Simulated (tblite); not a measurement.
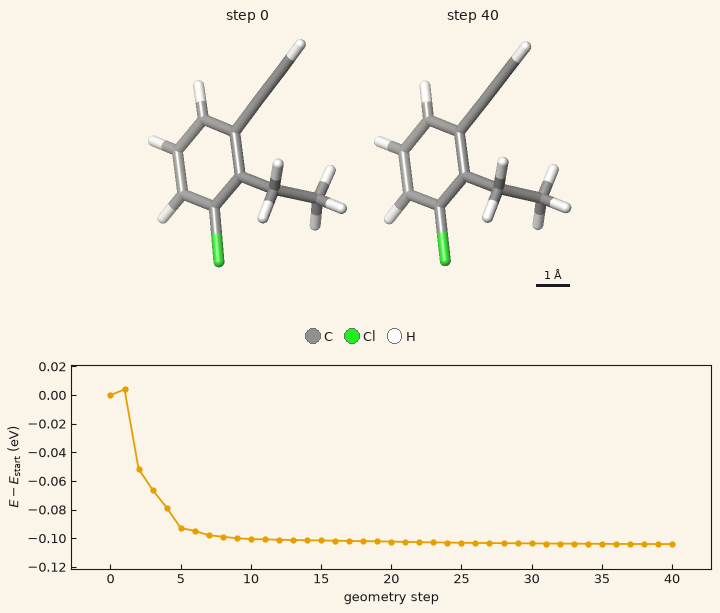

First and last geometry of a relaxation of C10H9Cl, with the history of the run. Style: stick. Shown from a free direction.

The calculation used GFN2-xTB geometry optimisation, gas phase in tblite. 

What do the curves and the structures tell?

It converged. Over 40 geometry steps the energy falls by 0.104 eV. The atom that moves furthest after the best rigid fit is an H atom (0.079 Å). By element the largest moves are H 0.079 Å, Cl 0.073 Å, C 0.060 Å. Among the contacts that change: C–C 1.444 → 1.417 Å, C–C 1.404 → 1.381 Å, C–H 1.105 → 1.087 Å, C–H 1.062 → 1.049 Å. Bond angles that change, for instance: H–C–H 103.8° → 108.6°, C–C–C 116.0° → 118.9°, C–C–C 122.8° → 120.2°. The run took 0.7 s on 1 thread of Arm Neoverse N1 (shared host).

```json
{"step": "0", "E − E(0), eV": "0.0000"}
{"step": "1", "E − E(0), eV": "0.0040"}
{"step": "2", "E − E(0), eV": "-0.0515"}
{"step": "3", "E − E(0), eV": "-0.0662"}
{"step": "4", "E − E(0), eV": "-0.0785"}
{"step": "5", "E − E(0), eV": "-0.0928"}
{"step": "6", "E − E(0), eV": "-0.0948"}
{"step": "7", "E − E(0), eV": "-0.0978"}
{"step": "8", "E − E(0), eV": "-0.0989"}
{"step": "9", "E − E(0), eV": "-0.1000"}
{"step": "10", "E − E(0), eV": "-0.1005"}
{"step": "12", "E − E(0), eV": "-0.1010"}
{"step": "13", "E − E(0), eV": "-0.1012"}
{"step": "15", "E − E(0), eV": "-0.1015"}
{"step": "16", "E − E(0), eV": "-0.1017"}
{"step": "18", "E − E(0), eV": "-0.1020"}
{"step": "19", "E − E(0), eV": "-0.1021"}
{"step": "21", "E − E(0), eV": "-0.1025"}
{"step": "23", "E − E(0), eV": "-0.1029"}
{"step": "24", "E − E(0), eV": "-0.1030"}
{"step": "26", "E − E(0), eV": "-0.1032"}
{"step": "27", "E − E(0), eV": "-0.1033"}
{"step": "29", "E − E(0), eV": "-0.1035"}
{"step": "31", "E − E(0), eV": "-0.1036"}
{"step": "32", "E − E(0), eV": "-0.1037"}
{"step": "34", "E − E(0), eV": "-0.1038"}
{"step": "35", "E − E(0), eV": "-0.1039"}
{"step": "37", "E − E(0), eV": "-0.1040"}
{"step": "38", "E − E(0), eV": "-0.1040"}
{"step": "40", "E − E(0), eV": "-0.1040"}
```
